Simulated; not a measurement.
# CH2S (methanethial): CAM-B3LYP/STO-3G

Aim: the electronic atomisation energy of CH2S (methanethial) at CAM-B3LYP/STO-3G, from 4 runs. 

The results are computed with an electronic-structure code.

45 further runs of the same task are left out: 45 set aside as unsound or not needed.

### 1 Starting point

CH2S: 4 atoms, total charge 0, spin state singlet. As SMILES, `C=S`. The shape is that of a PBE0-D4/def2-TZVP optimisation.

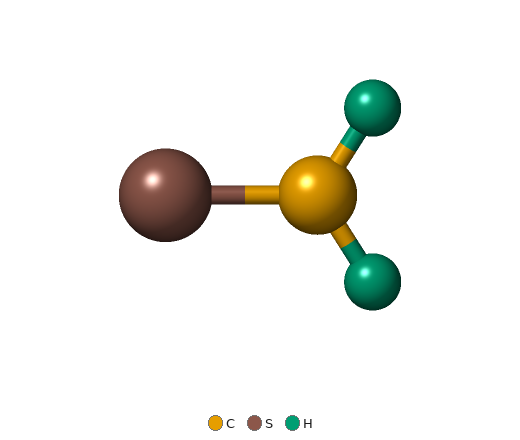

The structure, seen from a chosen angle (carbon amber, sulfur brown, hydrogen teal).

### 2 The energy at CAM-B3LYP/STO-3G

Contents of job.yaml:

```yaml
basis:
  gaussian:
    orbitals: STO-3G
crystal:
  periodic: [false, false, false]
  atoms:
    - {symbol: C, position_ang: [-0.096100, -0.033540, -0.040190]}
    - {symbol: S, position_ang: [1.308390, 0.456540, 0.547110]}
    - {symbol: H, position_ang: [-0.972060, -0.177290, 0.593080]}
    - {symbol: H, position_ang: [-0.240220, -0.245710, -1.100000]}
accuracy: high
hamiltonian:
  xc: {name: CAM-B3LYP}
```

The run is started by

```bash
dft run job.yaml --threads 1 --pin off --max-ram 3480MiB --events-out events.jsonl --progress --plain --runs-dir runs
```

The program printed:

```text
Warning: RAYON_NUM_THREADS=1 ignored (pool sized by the plan → 1); use --threads N
Functional definition: CAM-B3LYP
  name "CAM-B3LYP"
  parameter alpha = 0.19
  parameter beta = 0.46
  parameter omega = 0.33/bohr
  parameter ac = 0.81
  exchange = (1 - alpha - beta)*b88_x + beta*b88_x_sr(omega) + alpha*exact_x + beta*exact_x_lr(omega)
  correlation = (1 - ac)*vwn5_c + ac*lyp_c
265 factors; integrals over basis functions are off by at most 9.1e-9 eV
125 factors; integrals over basis functions are off by at most 1.3e-9 eV
mean field evaluation 1: about -11768.3170 eV, gradient 1.6e1 eV
mean field evaluation 2: about -11767.3357 eV, gradient 2.5e1 eV
mean field evaluation 4: about -11769.2673 eV, gradient 1.2e-1 eV
mean field evaluation 8: about -11769.2387 eV, gradient 3.0e-4 eV
mean field evaluation 16: about -11769.2387 eV, gradient 2.2e-8 eV
mean field -11769.23870985 eV, -432.5115451105 hartree, gradient 2.2e-8 eV, S^2 0.000000; 0 other end points of the search recorded, 0 dependent functions left out
reference -11769.23872125 eV, -432.5115455295 hartree; 12, 12 occupied and 4, 4 virtual orbitals, 265 factors
Total energy: -11769.23872125 eV, -432.5115455295 hartree
```

It took 0.78 s on 1 thread of Arm Neoverse V2, shared host.

### 3 The C atom, same level

Contents of job.yaml:

```yaml
crystal:
  periodic: [false, false, false]
  atoms:
    - {symbol: C, position_ang: [0.000000, 0.000000, 0.000000]}
basis:
  gaussian: {orbitals: STO-3G}
magnetization: {spin_polarized: true, initial_magnetization: 2}
hamiltonian: {xc: {name: CAM-B3LYP}}
accuracy: high
```

Run the same way, it converges to -37.32769 Eh (log not shown).

### 4 The H atom at the same level

Contents of run.yaml:

```yaml
crystal:
  periodic: [false, false, false]
  atoms:
    - {symbol: H, position_ang: [0.000000, 0.000000, 0.000000]}
basis:
  gaussian:
    orbitals: STO-3G
magnetization:
  spin_polarized: true
  initial_magnetization: 1
hamiltonian:
  xc: {name: CAM-B3LYP}
accuracy: high
```

Run the same way, it converges to -0.46260 Eh (log not shown).

### 5 The S atom

Contents of in.yaml:

```yaml
crystal:
  periodic: [false, false, false]
  atoms:
    - {symbol: S, position_ang: [0.000000, 0.000000, 0.000000]}
basis:
  gaussian:
    orbitals: STO-3G
magnetization:
  spin_polarized: true
  initial_magnetization: 2
hamiltonian:
  xc: {name: CAM-B3LYP}
accuracy: high
```

Run the same way, it converges to -393.66192 Eh (log not shown).

### 6 Results

At CAM-B3LYP/STO-3G:

```
                     quantity          value
       molecule: total energy  -432.51155 Eh
         C atom: total energy   -37.32769 Eh
                 C atom: ⟨S²⟩          2.000
         H atom: total energy    -0.46260 Eh
                 H atom: ⟨S²⟩          0.750
         S atom: total energy  -393.66192 Eh
                 S atom: ⟨S²⟩          2.000
electronic atomisation energy      16.238 eV
```

What this shows: Taking the molecule apart into free atoms costs 16.24 eV (374 kcal/mol), before zero-point energy and without spin-orbit coupling. In a minimal basis such a difference can be off by several eV, whatever the method.
